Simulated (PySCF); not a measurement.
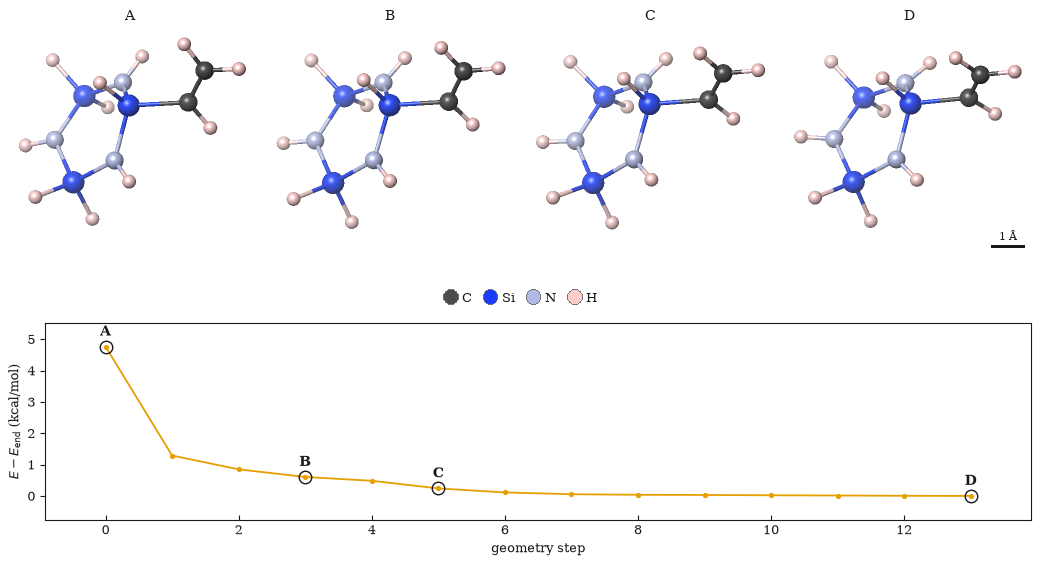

Frames of a relaxation of C₂H₁₁N₃Si₃, marked on the history of the run. The picture is a ball-and-stick view, seen from a free direction.

The start comes from GFN2-xTB.

Method: PBE0-D3(BJ)/def2-SVP geometry optimisation, gas phase in PySCF. 

Question: Describe the path.

Answer: Over 13 geometry steps the energy falls by 4.76 kcal/mol. The largest move after the best rigid fit is that of an H atom, 0.69 Å. By element the largest moves are H 0.69 Å, C 0.30 Å, N 0.20 Å, Si 0.16 Å. Some distances before and after: H–Si 1.475 → 1.497 Å, C–H 1.078 → 1.097 Å, N–Si 1.729 → 1.746 Å, C–C 1.321 → 1.338 Å. Among the angles between lasting bonds that change: H–Si–H 111.2° → 106.9°, C–Si–H 111.3° → 107.2°, N–Si–H 111.7° → 115.0°. Among other motions, torsion angles change about C–Si by about 25°. The run took 4.6 min on 1 thread of AMD EPYC 7R43 64-Core Processor (shared host). From step 0 to 3: an H atom moves most (0.23 Å), energy −4.16 kcal/mol. From step 3 to 5: H atoms move most (0.25 Å), energy −0.37 kcal/mol. From step 5 to 13: an H atom moves most (0.31 Å), energy −0.24 kcal/mol.

| step | E − E(0), kcal/mol |
| --- | --- |
| 0 | 0.00 |
| 1 | -3.47 |
| 2 | -3.91 |
| 3 | -4.16 |
| 4 | -4.28 |
| 5 | -4.52 |
| 6 | -4.65 |
| 7 | -4.71 |
| 8 | -4.73 |
| 9 | -4.73 |
| 10 | -4.74 |
| 11 | -4.75 |
| 12 | -4.76 |
| 13 | -4.76 |
